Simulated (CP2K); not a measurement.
# CH4BClO (SMILES BC(O)Cl) at PM6

What is the vertical singlet–triplet gap of CH4BClO at PM6? 

Program for the calculation: CP2K 2026.2.

6 further runs of the same task are left out: 2 that didn't finish, 4 set aside as unsound or not needed.

## (1) The molecule

CH4BClO: 8 atoms, total charge 0, spin state singlet. As SMILES, `BC(O)Cl`. Geometry: a rough force-field guess. This is one conformer, not always the lowest.

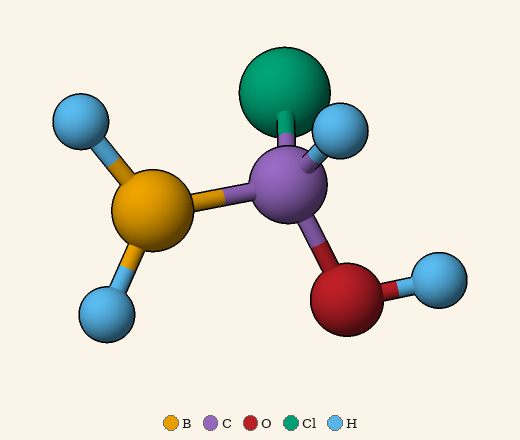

The structure, seen from a chosen angle (boron amber, carbon purple, oxygen red, chlorine teal, hydrogen blue).

## (2) A single-point energy at PM6

The input, molecule.xyz:

```xyz
8

B      0.018400     1.157900    -0.006000
C      0.067500    -0.374700    -0.193900
O      0.010300    -0.981200     1.052200
Cl    -1.231800    -0.926500    -1.176300
H     -0.008100     1.897400    -0.985700
H     -0.114200     1.699300     1.057400
H      1.050100    -0.607100    -0.713200
H      0.300000    -1.922200     0.909600
```

The input, mol.inp:

```
&global
    project_name mol
    run_type ENERGY
    print_level MEDIUM
&end

&force_eval
    method Quickstep
    &dft
        &qs
            method PM6
            eps_default 1.0E-10
            &se
                &coulomb
                    cutoff [angstrom] 50
                    rc_range [angstrom] 0
                &end
                &exchange
                    cutoff [angstrom] 50
                    rc_range [angstrom] 0
                &end
            &end
        &end
        # cluster boundary conditions
        &poisson
            periodic NONE
            poisson_solver ANALYTIC
        &end
        # self-consistent field
        &scf
            scf_guess ATOMIC
            eps_scf 1.0E-06
            max_scf 150
            &diagonalization
                algorithm STANDARD
            &end
            &mixing
                method DIRECT_P_MIXING
                alpha 0.4
            &end
        &end
        &print
            &moments
                periodic F
                reference COM
                max_moment 1
            &end
            &mo ON
                energies T
                occupation_numbers T
                ndigits 6
                &each
                    qs_scf 0
                &end
                add_last NUMERIC
            &end
            &hirshfeld OFF
            &end
        &end
    &end
    &subsys
        &cell
            abc 12.3 13.8 12.2
            periodic NONE
        &end
        &topology
            coord_file_name molecule.xyz
            coord_file_format XYZ
            &center_coordinates
            &end
        &end
    &end
&end
```

The run is started by

```bash
$ OMP_NUM_THREADS=1 cp2k.psmp -i mol.inp -o mol.out
```

Log:

```text
CP2K| version string:                                       CP2K version 2026.2
 CP2K| Input file name                                                   mol.inp

 GLOBAL| Basis set file name                                           BASIS_SET
 GLOBAL| Potential file name                                           POTENTIAL
 GLOBAL| Coordinate file name                                       molecule.xyz
 GLOBAL| Method name                                                        CP2K
 GLOBAL| Project name                                                        mol
 GLOBAL| Run type                                                         ENERGY
 GLOBAL| FFT library                                                       FFTW3
 GLOBAL| Diagonalization library                                       ScaLAPACK
 GLOBAL| Global print level                                               MEDIUM
 GLOBAL| Total number of message passing processes                             1
 GLOBAL| Number of threads for this process                                    1
 GLOBAL| CPU model name                                                  UNKNOWN

 CELL| Volume [angstrom^3]:                                          2070.828000
 CELL| Vector a [angstrom]:      12.300     0.000     0.000   |a| =    12.300000
 CELL| Vector b [angstrom]:       0.000    13.800     0.000   |b| =    13.800000
 CELL| Vector c [angstrom]:       0.000     0.000    12.200   |c| =    12.200000
 CELL| Angle (b,c), alpha [degree]:                                    90.000000
 CELL| Angle (a,c), beta  [degree]:                                    90.000000
 CELL| Angle (a,b), gamma [degree]:                                    90.000000
 CELL| Numerically orthorhombic:                                             YES
 CELL| Periodicity                                                          NONE

 GENERATE|  Preliminary Number of Bonds generated:                             0
 GENERATE|  Achieved consistency in connectivity generation.

                                   2008 - 2015

 SEMIEMPIRICAL|                             Coulomb Integral cutoff/taper values
 SEMIEMPIRICAL| Cutoff [a.u.]                                             94.486
 SEMIEMPIRICAL| Taper  [a.u.]                                             94.486
 SEMIEMPIRICAL| Range  [a.u.]                                              0.000

 SEMIEMPIRICAL|                            Exchange Integral cutoff/taper values
 SEMIEMPIRICAL| Cutoff [a.u.]                                             94.486
 SEMIEMPIRICAL| Taper  [a.u.]                                             94.486
 SEMIEMPIRICAL| Range  [a.u.]                                              0.000

 ATOMIC KIND INFORMATION

  1. Atomic kind: B                                     Number of atoms:       1

     Orbital Basis Set                                              Boron_STO-6G

       Number of orbital shell sets:                                           2
       Number of orbital shells:                                               2
       Number of primitive Cartesian functions:                               12
       Number of Cartesian basis functions:                                    4
       Number of spherical basis functions:                                    4
       Norm type:                                                              2

     AE Potential information for                                          Boron
       Gaussian exponent of the core charge distribution:               2.974420
       Electronic configuration (s p d ...):                       2   1   0   0

  2. Atomic kind: C                                     Number of atoms:       1

     Orbital Basis Set                                             Carbon_STO-6G

       Number of orbital shell sets:                                           2
       Number of orbital shells:                                               2
       Number of primitive Cartesian functions:                               12
       Number of Cartesian basis functions:                                    4
       Number of spherical basis functions:                                    4
       Norm type:                                                              2

     AE Potential information for                                         Carbon
       Gaussian exponent of the core charge distribution:               3.373250
       Electronic configuration (s p d ...):                       2   2   0   0

  3. Atomic kind: O                                     Number of atoms:       1

     Orbital Basis Set                                             Oxygen_STO-6G

       Number of orbital shell sets:                                           2
       Number of orbital shells:                                               2
       Number of primitive Cartesian functions:                               12
       Number of Cartesian basis functions:                                    4
       Number of spherical basis functions:                                    4
       Norm type:                                                              2

     AE Potential information for                                         Oxygen
       Gaussian exponent of the core charge distribution:               3.753049
       Electronic configuration (s p d ...):                       2   4   0   0

  4. Atomic kind: Cl                                    Number of atoms:       1

     Orbital Basis Set                                           Chlorine_STO-6G

       Number of orbital shell sets:                                           3
       Number of orbital shells:                                               3
       Number of primitive Cartesian functions:                               18
       Number of Cartesian basis functions:                                   10
       Number of spherical basis functions:                                    9
       Norm type:                                                              2

     AE Potential information for                                       Chlorine
       Gaussian exponent of the core charge distribution:               2.040608
       Electronic configuration (s p d ...):                       2   5   0   0

  5. Atomic kind: H                                     Number of atoms:       4

     Orbital Basis Set                                           Hydrogen_STO-6G

       Number of orbital shell sets:                                           1
       Number of orbital shells:                                               1
       Number of primitive Cartesian functions:                                6
       Number of Cartesian basis functions:                                    1
       Number of spherical basis functions:                                    1
       Norm type:                                                              2

     AE Potential information for                                       Hydrogen
       Gaussian exponent of the core charge distribution:              12.500000
       Electronic configuration (s p d ...):                       1   0   0   0

 MOLECULE KIND INFORMATION

 All atoms are their own molecule, skipping detailed information

 TOTAL NUMBERS AND MAXIMUM NUMBERS

  Total number of            - Atomic kinds:                                   5
                             - Atoms:                                          8
                             - Shell sets:                                    13
                             - Shells:                                        13
                             - Primitive Cartesian functions:                 78
                             - Cartesian basis functions:                     26
                             - Spherical basis functions:                     25

  Maximum angular momentum of the orbital basis functions:                     2

 MODULE QUICKSTEP: ATOMIC COORDINATES IN ANGSTROM

   Atom Kind Element         X             Y             Z       Z(eff)     Mass
      1    1 B     5      6.259250      8.070300      6.153450   3.0000  10.8110
      2    2 C     6      6.308350      6.537700      5.965550   4.0000  12.0107
      3    3 O     8      6.251150      5.931200      7.211650   6.0000  15.9994
      4    4 Cl   17      5.009050      5.985900      4.983150   7.0000  35.4530
      5    5 H     1      6.232750      8.809800      5.173750   1.0000   1.0079
      6    5 H     1      6.126650      8.611700      7.216850   1.0000   1.0079
      7    5 H     1      7.290950      6.305300      5.446250   1.0000   1.0079
      8    5 H     1      6.540850      4.990200      7.069050   1.0000   1.0079

 SCF PARAMETERS         Density guess:                                    ATOMIC
                        --------------------------------------------------------
                        max_scf:                                             150
                        max_scf_history:                                       0
                        max_diis:                                              4
                        --------------------------------------------------------
                        eps_scf:                                        1.00E-06
                        eps_scf_history:                                0.00E+00
                        eps_diis:                                       1.00E-01
                        eps_eigval:                                     1.00E-05
                        --------------------------------------------------------
                        level_shift [a.u.]:                             0.000000
                        --------------------------------------------------------
                        Mixing method:                           DIRECT_P_MIXING
                        --------------------------------------------------------
                        No outer SCF

 PW_GRID| Information for grid number                                          1
 PW_GRID| Cutoff [a.u.]                                                      1.0
 PW_GRID| spherical cutoff:                                                   NO
 PW_GRID|   Bounds   1             -6       5                Points:          12
 PW_GRID|   Bounds   2             -6       5                Points:          12
 PW_GRID|   Bounds   3             -6       5                Points:          12
 PW_GRID| Volume element (a.u.^3)   8.087         Volume (a.u.^3)     13974.6402
 PW_GRID| Grid span                                                    FULLSPACE

 POISSON| Solver                                                        ANALYTIC
 POISSON| Periodicity                                                       NONE

 Extrapolation method: initial_guess

 Number of electrons:                                                         24
 Number of occupied orbitals:                                                 12
 Number of molecular orbitals:                                                12

 Number of orbital functions:                                                 25
 Number of independent orbital functions:                                     25

 SCF WAVEFUNCTION OPTIMIZATION

  Step     Update method      Time    Convergence         Total energy    Change
  ------------------------------------------------------------------------------
     1 P_Mix/Diag. 0.40E+00    0.0     0.71676236       -23.9058727932 -2.39E+01
     2 P_Mix/Diag. 0.40E+00    0.0     0.46773953       -25.4562576994 -1.55E+00
     3 P_Mix/Diag. 0.40E+00    0.0     0.30121106       -26.5792953020 -1.12E+00
     4 P_Mix/Diag. 0.40E+00    0.0     0.19345046       -27.3268351543 -7.48E-01
     5 P_Mix/Diag. 0.40E+00    0.0     0.12457666       -27.8036872605 -4.77E-01
     6 P_Mix/Diag. 0.40E+00    0.0     0.08072089       -28.1008663736 -2.97E-01
     7 DIIS/Diag.  0.88E-02    0.0     0.07514944       -28.2836230880 -1.83E-01
     8 DIIS/Diag.  0.95E-03    0.0     0.00335845       -28.5667338660 -2.83E-01
     9 DIIS/Diag.  0.20E-02    0.0     0.00649366       -28.5667222530  1.16E-05
    10 DIIS/Diag.  0.52E-02    0.0     0.00691168       -28.5666721004  5.02E-05
    11 DIIS/Diag.  0.65E-03    0.0     0.00100945       -28.5667409891 -6.89E-05
    12 DIIS/Diag.  0.10E-03    0.0     0.00020707       -28.5667423254 -1.34E-06
    13 DIIS/Diag.  0.36E-04    0.0     0.00014993       -28.5667424582 -1.33E-07
    14 DIIS/Diag.  0.55E-05    0.0     0.00002155       -28.5667424962 -3.80E-08
    15 DIIS/Diag.  0.19E-05    0.0     0.00000918       -28.5667424970 -8.22E-10
    16 DIIS/Diag.  0.54E-06    0.0     0.00000312       -28.5667424971 -1.06E-10
    17 DIIS/Diag.  0.16E-06    0.0     0.00000034       -28.5667424971 -6.89E-12

  *** SCF run converged in    17 steps ***

  Core-core repulsion energy [eV]:                           1388.83486606698034
  Core Hamiltonian energy [eV]:                             -1250.00034961544657
  Two-electron integral energy [eV]:                        -1832.35022414472519
  Electronic energy [eV]:                                   -2166.17546168780927

  Total energy [eV]:                                         -777.34059562082894

  Atomic reference energy [eV]:                               775.93496294774911
  Heat of formation [kcal/mol]:                               -32.41466205984551

 MO| EIGENVALUES AND OCCUPATION NUMBERS
 MO|
 MO|  Index      Eigenvalue [a.u.]        Eigenvalue [eV]             Occupation
 MO|      1              -1.143931             -31.127942               2.000000
 MO|      2              -0.998552             -27.171986               2.000000
 MO|      3              -0.876351             -23.846727               2.000000
 MO|      4              -0.699037             -19.021754               2.000000
 MO|      5              -0.643262             -17.504055               2.000000
 MO|      6              -0.601404             -16.365042               2.000000
 MO|      7              -0.539359             -14.676705               2.000000
 MO|      8              -0.470460             -12.801879               2.000000
 MO|      9              -0.429984             -11.700452               2.000000
 MO|     10              -0.415643             -11.310218               2.000000
 MO|     11              -0.407150             -11.079110               2.000000
 MO|     12              -0.389040             -10.586322               2.000000
 MO| Sum:                                                              24.000000
 MO| E(Fermi):           -0.389040 a.u.        -10.586322 eV

 POPULATION ANALYSIS

  # Atom   Element   Kind        Atomic population                    Net charge
       1      B         1                 2.932711                      0.067289
       2      C         2                 3.979988                      0.020012
       3      O         3                 6.476290                     -0.476290
       4      Cl        4                 7.152535                     -0.152535
       5      H         5                 0.957538                      0.042462
       6      H         5                 0.945629                      0.054371
       7      H         5                 0.862334                      0.137666
       8      H         5                 0.692975                      0.307025
 # Total charge                          24.000000                     -0.000000

 SE_DIPOLE| Dipole type                                             non-periodic
 SE_DIPOLE| Moment [a.u.]          -0.81158721       0.06196012       0.24414292
 SE_DIPOLE| Moment [Debye]         -2.06284873       0.15748689       0.62054935
 SE_DIPOLE| Derivative [a.u.]       0.00000000       0.00000000       0.00000000

 ENERGY| Total FORCE_EVAL ( QS ) energy [hartree]            -28.566742497130917

 MEMORY| Estimated peak process memory [MiB]                                 138

 -------------------------------------------------------------------------------
 ----                             MULTIGRID INFO                            ----
 -------------------------------------------------------------------------------
 total grid count     :          3660              cutoff [a.u.]            1.00

 -------------------------------------------------------------------------------
 -                                                                             -
 -                                T I M I N G                                  -
 -                                                                             -
 -------------------------------------------------------------------------------
 SUBROUTINE                       CALLS  ASD         SELF TIME        TOTAL TIME
                                MAXIMUM       AVERAGE  MAXIMUM  AVERAGE  MAXIMUM
 CP2K                                 1  1.0    0.004    0.004    0.045    0.045
 qs_energies                          1  2.0    0.000    0.000    0.032    0.032
 scf_env_do_scf                       1  3.0    0.000    0.000    0.030    0.030
 scf_env_do_scf_inner_loop           17  4.0    0.001    0.001    0.030    0.030
 qs_scf_new_mos                      17  5.0    0.000    0.000    0.019    0.019
 calculate_dm_sparse                 17  6.0    0.000    0.000    0.010    0.010
 cp_dbcsr_plus_fm_fm_t               17  7.0    0.000    0.000    0.010    0.010
 dbcsr_multiply_generic              17  8.0    0.001    0.001    0.008    0.008
 qs_ks_update_qs_env                 17  5.0    0.000    0.000    0.008    0.008
 rebuild_ks_matrix                   17  6.0    0.000    0.000    0.008    0.008
 build_se_fock_matrix                17  7.0    0.000    0.000    0.008    0.008
 qs_init_subsys                       1  2.0    0.001    0.001    0.006    0.006
 build_fock_matrix_coulomb           17  8.0    0.001    0.001    0.005    0.005
 make_m2s                            34  9.0    0.000    0.000    0.003    0.003
 copy_dbcsr_to_fm                    17  6.0    0.000    0.000    0.003    0.003
 -------------------------------------------------------------------------------

 -------------------------------------------------------------------------------
```

It took 0.44 s on 1 thread of Arm Neoverse N1, shared host; peak memory 0.14 GiB.

[end of part 1 of 2]
